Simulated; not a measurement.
# BClGeH5N: what the fields show

Input

```
crystal:
  periodic: [false, false, false]
  atoms:
    - { symbol: "N", position_ang: [0.5059, 1.5275, -0.7373] }
    - { symbol: B, position_ang: [0.8111, 0.2644, -0.0569] }
    - { symbol: Cl, position_ang: [2.5434, -0.1186, 0.3069] }
    - { symbol: Ge, position_ang: [-0.5601, -1.0338, 0.4503] }
    - { symbol: H, position_ang: [-0.22016, 0.7455, -0.32883] }
    - { symbol: H, position_ang: [-0.2135, 2.0923, -0.1283] }
    - { symbol: H, position_ang: [0.0318, -2.2763, 1.1443] }
    - { symbol: H, position_ang: [-1.3529, -1.4758, -0.8285] }
    - { symbol: H, position_ang: [-1.6202, -0.3433, 1.4728] }
basis:
  gaussian: { orbitals: def2-SVP }
hamiltonian:
  xc: lda
relax:
  f_tol: 0.02
  max_steps: 50
output:
  orbitals: {}
```

Launched as:

```sh
dft run input.yaml --threads 2 --pin off --max-ram 3072MiB --backend cpu --events-out ev --progress --plain --runs-dir out
```

The fields are those of the run's last geometry, not of the input's.

All numbers below come from RKS LDA/def2-SVP.

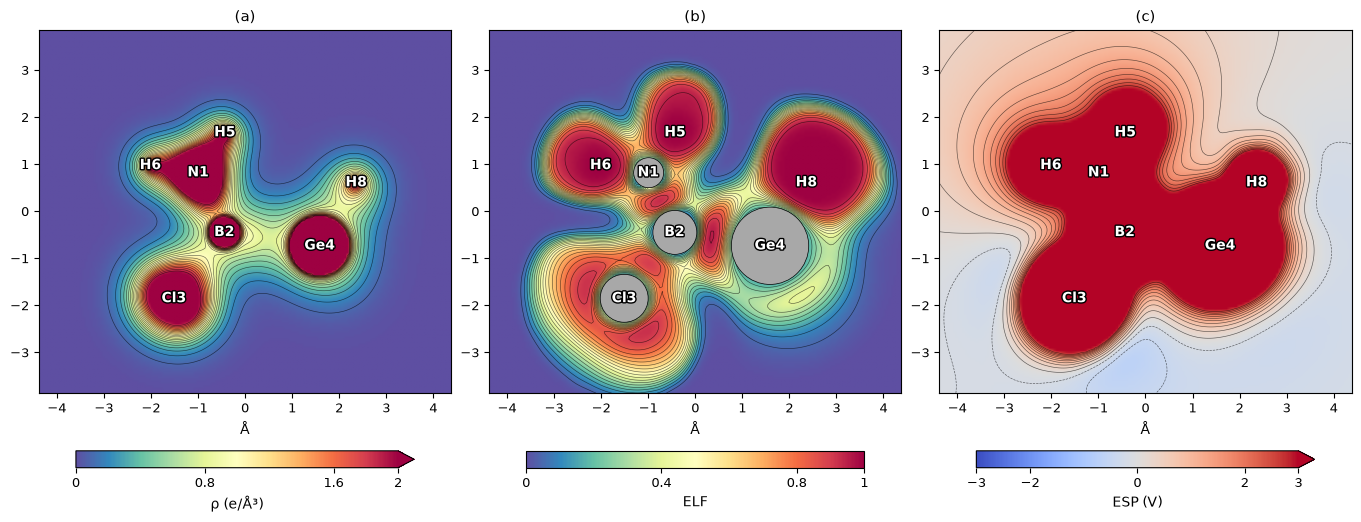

Figure 1. (a) total electron density; (b) electron localisation function; (c) molecular electrostatic potential on the plane of atoms Cl3, B2 and Ge4. Grey discs cover the atomic cores in the ELF map.

Q: What does the map show?

A: The section cuts through N, B, Cl, Ge and H sites.
B–N (1.39 Å): ρ at the midpoint is about 2 e/Å³; the ELF peaks at about 0.95 between the atoms; a polar covalent bond.
B–Cl (1.77 Å): the density is about 1.3 e/Å³ at the midpoint; the ELF peaks at about 0.90 between the atoms, as expected for a shared but strongly polarised pair.
Ge–B (2.04 Å): ρ at the midpoint is about 0.77 e/Å³; the ELF peaks at about 0.95 between the atoms (a shared electron pair).
N–H (1.02 Å): the density is about 2.8 e/Å³ at the midpoint; the ELF climbs to about 1 towards the hydrogen, as it does in any bond to H (an ordinary covalent bond to hydrogen).
Ge–H (1.55 Å): the density is about 1 e/Å³ at the midpoint; the ELF climbs to about 1 towards the hydrogen.
The ELF also peaks beside Cl3, away from the bonds: lone-pair regions.
In this plane, outside the dense part of the molecule, the potential is most negative (−0.7 V) near Cl3.

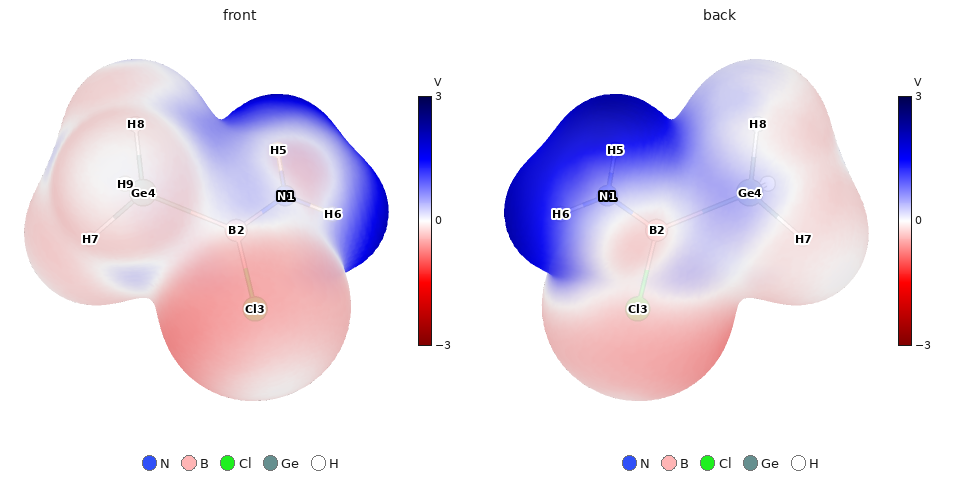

Figure 2. The molecular electrostatic potential painted on the density surface at 0.002 e/bohr³, seen from the front and from behind; red is negative and blue positive.

Q: Where is the surface potential most negative and most positive?

A: The most negative region (about −0.6 V, or −14 kcal/mol for a unit charge) lies over Cl3, the most positive (about +2.2 V, or +51 kcal/mol for a unit charge) over H5.

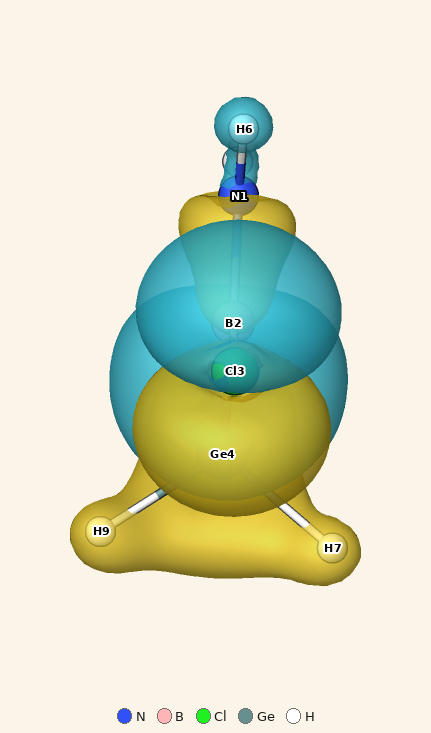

Figure 3. The HOMO at ±0.1 Å⁻³ᐟ² (yellow and cyan are the two phases), seen at an oblique angle.

Q: Describe this orbital and give its energy.

A: By Hirshfeld shares it lies mainly on Cl3 (about 40 %), Ge4 (about 25 %) and B2 (about 20 %). Its energy is −6.62 eV.

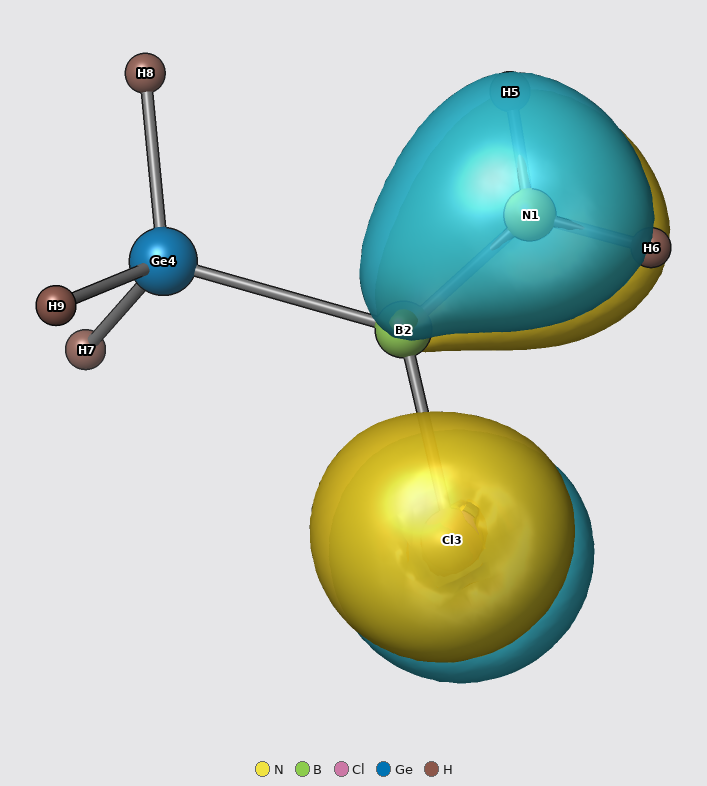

Figure 4. The HOMO−1 at ±0.1 Å⁻³ᐟ² (yellow and cyan are the two phases), seen across its widest extent.

Q: Describe this orbital and give its energy.

A: By Hirshfeld shares it lies mainly on N1 (about 45 %), Cl3 (about 40 %) and B2 (about 10 %); largely a combination of lone pairs on N1 and Cl3. Its energy is −7.09 eV.

The LDA/def2-SVP relaxation behind this (9 atoms in its input) took 17 s on 2 threads of Intel Xeon Platinum 8581C (Emerald Rapids), with a peak memory of 0.17 GiB. The host was shared with other jobs. The program was a development build.
